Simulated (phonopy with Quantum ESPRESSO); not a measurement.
# Atomic motion in the optical modes of PtSe₂

A single layer of PtSe₂ with a hexagonal cell, 2.6 Å from its lowest to its highest nuclei. Drawn are two of the zone-centre modes. The arrows give direction and relative size of each atom's displacement. Modes computed with LDA in Quantum ESPRESSO and phonopy by finite displacements in a 1 × 1 × 1 supercell.

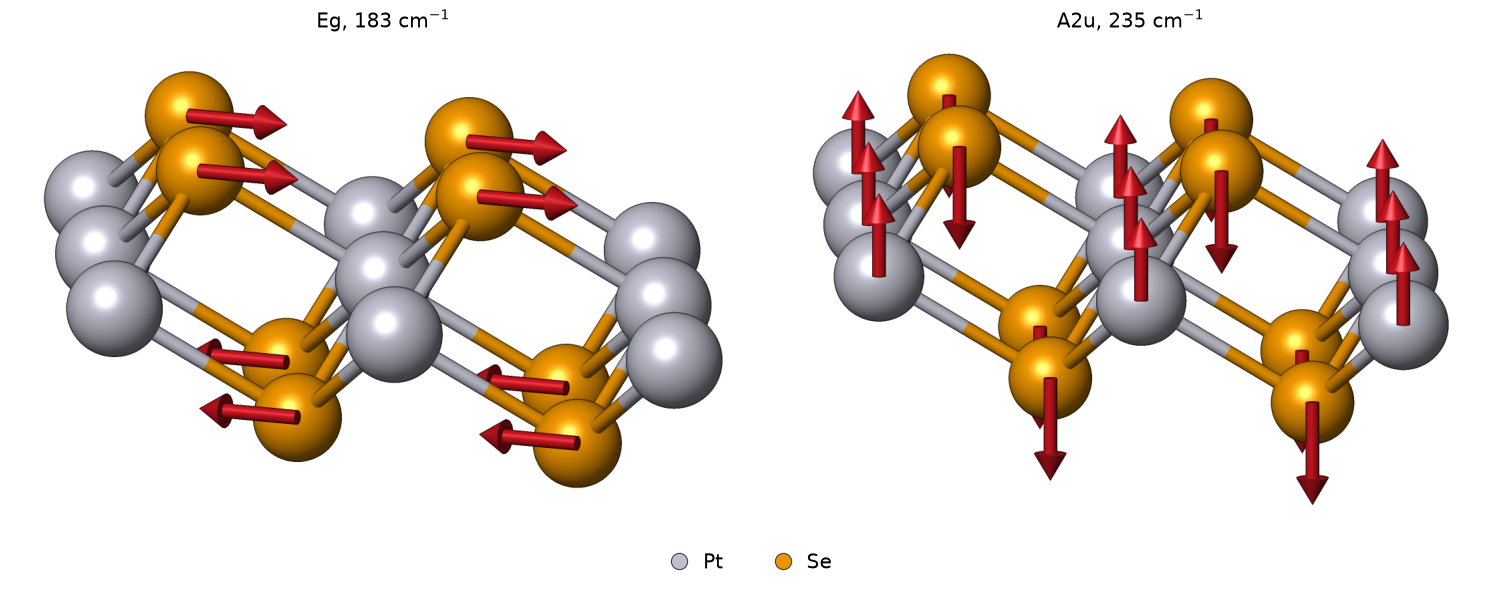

- The Eg mode at 183 cm⁻¹ is twofold, so the motion can also point elsewhere; in it the Pt atom stays at rest and the Se atoms move.
- The A2u mode at 235 cm⁻¹: Se has 55 % of the kinetic energy.

Cost of the run (Quantum ESPRESSO, forces on displaced supercells, LDA, PtSe2, 3 atoms, k-mesh 9×9×1, supercell 1×1×1): 3.1 min of wall time on 2 threads of Arm Neoverse V1, shared host.

[This study's Quantum ESPRESSO runs used version 7.5.]
